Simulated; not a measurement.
**Ge2SbO: a trial structure relaxed**

The task: take a trial cell of Ge2SbO to zero force and stress.

Program: an electronic-structure code. Level of theory: DFT PBE, scalar-relativistic, plane waves, PAW. These are calculated values, not measurements.

1 further run of the same task is left out (it didn't finish).

### Step 1. Starting point

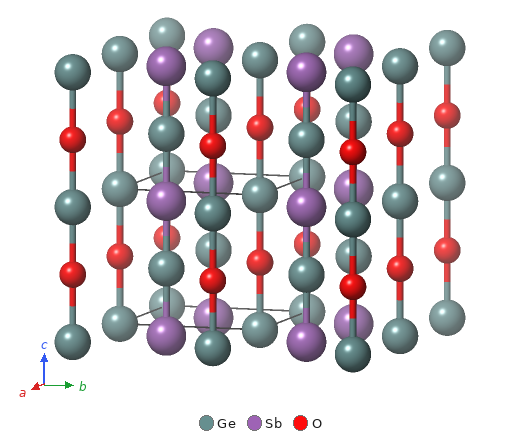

Start, viewed slightly off an axis; germanium teal, antimony purple, oxygen red. 2×2×2 cells are drawn. Atoms on the faces are drawn again on the opposite ones.

As a file:

```cif
data_structure
_symmetry_space_group_name_H-M 'P4/mmm'
_symmetry_Int_Tables_number 123
_cell_length_a 4.3269
_cell_length_b 4.3269
_cell_length_c 3.9806
_cell_angle_alpha 90.000
_cell_angle_beta 90.000
_cell_angle_gamma 90.000
_cell_volume 74.53
loop_
_atom_site_label
_atom_site_type_symbol
_atom_site_symmetry_multiplicity
_atom_site_Wyckoff_symbol
_atom_site_fract_x
_atom_site_fract_y
_atom_site_fract_z
_atom_site_occupancy
Ge1 Ge 1 a 0.00000 0.00000 0.00000 1
Ge2 Ge 1 d 0.50000 0.50000 0.50000 1
Sb1 Sb 1 c 0.50000 0.50000 0.00000 1
O1 O 1 b 0.00000 0.00000 0.50000 1
```

Recipe of the guess: random cell by space group and Wyckoff sites (P4/mmm, No. 123). Lengths come from tabulated atomic sizes and are only a guess.

### Step 2. Probe: one point on a coarse mesh

Input file input.yaml:

```yaml
crystal:
  lattice:
    - [4.32687648, 0.0, 0.0]
    - [0.0, 4.32687648, 0.0]
    - [0.0, 0.0, 3.98064151]
  atoms:
    - { symbol: Ge, position: [0.0, 0.0, 0.0] }
    - { symbol: Ge, position: [0.5, 0.5, 0.5] }
    - { symbol: Sb, position: [0.5, 0.5, 0.0] }
    - { symbol: O, position: [0.0, 0.0, 0.5] }
basis:
  ecutwfc: 420
kpoints:
  mp_grid: { grid: [4, 4, 4] }
hamiltonian:
  xc: pbe
scf:
  occupations: { method: gaussian, width: 0.1 }
  lower_state_search: "off"
output:
  forces: true
  stress: true
  eigenvalues: true
```

The run is started by

```sh
$ dft run input.yaml --threads 1 --pin off --max-ram 2560MiB --backend cpu --events-out ev --progress --plain --runs-dir out
```

Output, cut to the lines that bear on the results:

```text
Warning: RAYON_NUM_THREADS=1 ignored (pool sized by the plan → 1); use --threads N
[...]
Pseudopotentials: kind: paw
Pseudopotential: Ge, paw, valence charge 14, recommended cutoff 420 eV (normal), Ge.paw
Pseudopotential: Sb, paw, valence charge 15, recommended cutoff 420 eV (normal), Sb.paw
Pseudopotential: O, paw, valence charge 6, recommended cutoff 420 eV (normal), O.paw
Functional definition: PBE
[...]
Crystal: 4 atoms, lattice volume = 74.525 Å³
Basis set: ecut = 420 eV, 1453 PW (Γ), exchange–correlation on 60×60×54 points (8 copies of the dense FFT grid, shifted against one another)
Bands: 30, of which v1, the nominal top of the filled ones, is band 25 counted from 1 (24 counted from 0)
Symmetry: 16 space group operations
[...]
SCF converged after 8 iterations
Free energy (F): -15631.965838 eV
[...]
E sigma→0 (E₀):  -15631.953581 eV
Entropy (-TS):   -0.024513 eV (-6.128 meV/atom)
Fermi energy:    10.494687 eV
[...]
--- Forces (eV/Å), atoms counted from 1 ---
  atom   1  Ge     0.00000000    -0.00000000     0.00000000
  atom   2  Ge     0.00000000    -0.00000000     0.00000000
  atom   3  Sb     0.00000000    -0.00000000     0.00000000
  atom   4  O      0.00000000     0.00000000     0.00000000
[...]
--- Stress (GPa, compression-positive) ---
        3.648836       0.000000       0.000000
        0.000000       3.648836       0.000000
        0.000000       0.000000     127.334094
  P = ⅓ Tr σ = 44.8773 GPa (448.773 kbar)
--- Band table (eV; the first three rows and the last of 18) ---
[...]
```

It took 3.2 s on 1 thread of Intel Xeon Platinum 8259CL at 2.50GHz (Skylake/Cascade Lake), shared host; peak memory 0.41 GiB.

The probe gives pressure 44.9 GPa, largest force 0.00 eV/Å, gap on this mesh none (metal). A guess like this is first relaxed loosely on the coarse mesh.

(Continued in part 2 of 3.)
